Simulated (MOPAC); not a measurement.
**CH6GeS (SMILES C[S][GeH3]) at PM6-D3**

Aim: the vertical ionisation energy of CH6GeS at PM6-D3, from 2 runs. 

The results are computed with MOPAC 23.2.5.

7 further runs of the same task are left out: 7 set aside as unsound or not needed.

**1. Starting point**

CH6GeS has 9 atoms, charge 0, and is taken as a singlet. As SMILES, `C[S][GeH3]`. The shape was relaxed beforehand at PM6-D3.

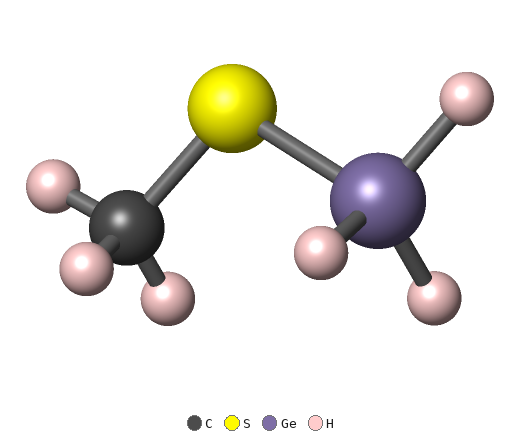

The structure, seen from a chosen angle (carbon dark grey, sulfur yellow, germanium purple, hydrogen pink).

**2. The harmonic vibrations at PM6-D3**

File run.mop:

```
PM6-D3 THERMO(298,398,100) FORCE AUX(PRECISION=9) THREADS=1

C[S][GeH3]
C -0.742093 1 1.084632 1 -0.932878 1
S 0.949736 1 0.481209 1 -0.746191 1
Ge 0.818510 1 -1.056864 1 0.876806 1
H -1.435825 1 0.294345 1 -1.239710 1
H -0.726330 1 1.846160 1 -1.727579 1
H -1.119256 1 1.559734 1 -0.020711 1
H 2.250264 1 -1.567260 1 0.999267 1
H -0.141920 1 -2.147887 1 0.420988 1
H 0.346053 1 -0.363970 1 2.148655 1
```

The run is started by

```
$ mopac run.mop
```

run.out:

```text
MOPAC v23.2.5
PM6-D3 CALCULATION RESULTS
[...]
           Empirical Formula: C H6 S Ge  =     9 atoms
      MOLECULAR POINT GROUP   :   Cs
[...]
 DIPOLE           X         Y         Z       TOTAL
 POINT-CHG.    -0.740     1.832     0.001     1.976
 HYBRID        -0.416     0.004     0.000     0.416
 SUM           -1.156     1.836     0.001     2.170
          GRADIENT NORM =   0.06987
[...]
          ZERO POINT ENERGY      36.521 KCAL/MOL
[...]
 FREQUENCY            72.47         Ge3 -- H 7         +22.7% (477.7%)      0.0%
[...]
 FREQUENCY           113.90         C 1 -- H 5         +34.6% (471.9%)      0.0%
[...]
 FREQUENCY          2366.68         Ge3 -- H 8         +35.8% ( 57.9%)     99.8%
[...]
 FREQUENCY          2673.98         C 1 -- H 5         +68.1% ( 85.0%)     99.6%
[...]
 FREQUENCY          2684.05         C 1 -- H 4         +49.1% ( 72.2%)     97.7%
[...]
 FREQUENCY          2768.79         C 1 -- H 6         +34.9% ( 56.8%)     96.5%
[...]
   TEMP. (K)   PARTITION FUNCTION   H.O.F.    ENTHALPY  HEAT CAPACITY ENTROPY
                                   KCAL/MOL   CAL/MOLE    CAL/K/MOL  CAL/K/MOL
 298.00  VIB.     0.2183D+02                  2078.7750    13.9091    13.1031
         ROT.     0.9403D+05                   888.2803     2.9808    25.7371
         INT.     0.2053D+07                  2967.0554    16.8899    38.8403
         TRA.     0.1314D+28                  1480.4672     4.9680    40.3258
         TOT.                        3.486    4447.5225    21.8579    79.1660
 298.00  VIB.     0.2183D+02                  2078.7750    13.9091    13.1031
         ROT.     0.9403D+05                   888.2803     2.9808    25.7371
[...]
           FORCE CONSTANT IN CARTESIAN COORDINATES (Millidynes/A)
    ATOM   CHEMICAL       X               Y               Z
   NUMBER   SYMBOL  FORCE CONSTANT  FORCE CONSTANT  FORCE CONSTANT
      1       C        4.796472        5.861866        5.745286
      2       S        3.892334        2.830287        0.341644
      3      Ge        4.175247        3.189867        4.170182
      4       H        1.186821        1.211587        2.872044
      5       H        0.963924        3.729280        0.500187
      6       H        1.186804        1.211534        2.872113
      7       H        3.087144        0.221539        0.237820
      8       H        0.646947        0.738274        2.206797
      9       H        0.646933        0.738233        2.206851
[...]
 * JOB ENDED NORMALLY *
[...]
```

Wall time 0.18 s (1 thread of Arm Neoverse N1, shared host).

**3. The doublet cation: a single-point energy at PM6-D3**

File run.mop:

```
UHF DOUBLET 1SCF DISP CHARGE=1 PM6-D3 THREADS=1 AUX(PRECISION=6)


C     -0.742093 1     1.084632 1    -0.932878 1
S      0.949736 1     0.481209 1    -0.746191 1
Ge     0.818510 1    -1.056864 1     0.876806 1
H     -1.435825 1     0.294345 1    -1.239710 1
H     -0.726330 1     1.846160 1    -1.727579 1
H     -1.119256 1     1.559734 1    -0.020711 1
H      2.250264 1    -1.567260 1     0.999267 1
H     -0.141920 1    -2.147887 1     0.420988 1
H      0.346053 1    -0.363970 1     2.148655 1
```

The run is started by

```
$ mopac run.mop
```

run.out:

```text
MOPAC v23.2.5
PM6-D3 CALCULATION RESULTS
[...]
           Empirical Formula: C H6 S Ge  =     9 atoms
      MOLECULAR POINT GROUP   :   Cs
[...]
     SCF FIELD WAS ACHIEVED
[...]
                              SUM =        197.52539 KCAL/MOL = FINAL HEAT OF FORMATION
          TOTAL ENERGY            =       -450.20055 EV
          ELECTRONIC ENERGY       =      -1348.09905 EV
          CORE-CORE REPULSION     =        897.89850 EV
          COSMO AREA              =        122.17 SQUARE ANGSTROMS
          COSMO VOLUME            =        113.22 CUBIC ANGSTROMS
          IONIZATION POTENTIAL    =         15.354312 EV
          ALPHA SOMO LUMO (EV)    =        -15.699 -6.489
          BETA  SOMO LUMO (EV)    =        -15.354 -8.006
          NO. OF ALPHA ELECTRONS  =         10
          NO. OF BETA  ELECTRONS  =          9
          MOLECULAR WEIGHT        =        122.7084         POINT GROUP:  Cs
[...]
                             CARTESIAN COORDINATES
   1    C       -0.742093000     1.084632000    -0.932878000
   2    S        0.949736000     0.481209000    -0.746191000
   3   Ge        0.818510000    -1.056864000     0.876806000
   4    H       -1.435825000     0.294345000    -1.239710000
   5    H       -0.726330000     1.846160000    -1.727579000
   6    H       -1.119256000     1.559734000    -0.020711000
   7    H        2.250264000    -1.567260000     0.999267000
   8    H       -0.141920000    -2.147887000     0.420988000
   9    H        0.346053000    -0.363970000     2.148655000
           Empirical Formula: C H6 S Ge  =     9 atoms
      MOLECULAR POINT GROUP   :   Cs
[...]
              NET ATOMIC CHARGES AND DIPOLE CONTRIBUTIONS
  ATOM NO.   TYPE          CHARGE      No. of ELECS.   s-Pop       p-Pop       d-Pop
    1          C          -0.591177        4.5912     1.11948     3.47170
    2          S           0.500079        5.4999     1.91119     3.43891     0.14982
    3         Ge           0.002975        3.9970     1.22113     2.77590
    4          H           0.234642        0.7654     0.76536
    5          H           0.237874        0.7621     0.76213
    6          H           0.234781        0.7652     0.76522
    7          H           0.127999        0.8720     0.87200
    8          H           0.126199        0.8738     0.87380
    9          H           0.126629        0.8734     0.87337
 DIPOLE           X         Y         Z       TOTAL
 POINT-CHG.    -0.938     1.678    -1.488     2.431
 HYBRID        -0.273     0.469    -0.415     0.683
 SUM           -1.211     2.147    -1.903     3.114
[...]
                    (S**2)  =    0.757963
[...]
 * JOB ENDED NORMALLY *
[...]
```

It took 0.04 s on 1 thread of Arm Neoverse N1, shared host.

**4. What came out**

Level: PM6-D3.

| quantity | value |
| --- | --- |
| run 2, PM6-D3: heat of formation | 3.5 kcal/mol |
| run 2, PM6-D3: lowest harmonic wavenumber | 72 cm⁻¹ |
| run 2, PM6-D3: highest harmonic wavenumber | 2769 cm⁻¹ |
| run 2, PM6-D3: zero-point energy | 152.8 kJ/mol |
| doublet cation: total energy | -16.54457 Eh |
| doublet cation: HOMO energy (over α and β) | -15.35 eV |
| doublet cation: LUMO energy (over α and β) | -8.01 eV |
| doublet cation: dispersion energy | -5.79 kJ/mol |
| doublet cation: heat of formation | 197.5 kcal/mol |
| doublet cation: ⟨S²⟩ | 0.758 |
| vertical ionisation energy (to the doublet cation) | 8.414 eV |

**Reading.** Removing an electron at fixed nuclei costs 8.41 eV (812 kJ/mol). All 21 modes (run 2, PM6-D3) are real, so the shape is a minimum at this level.
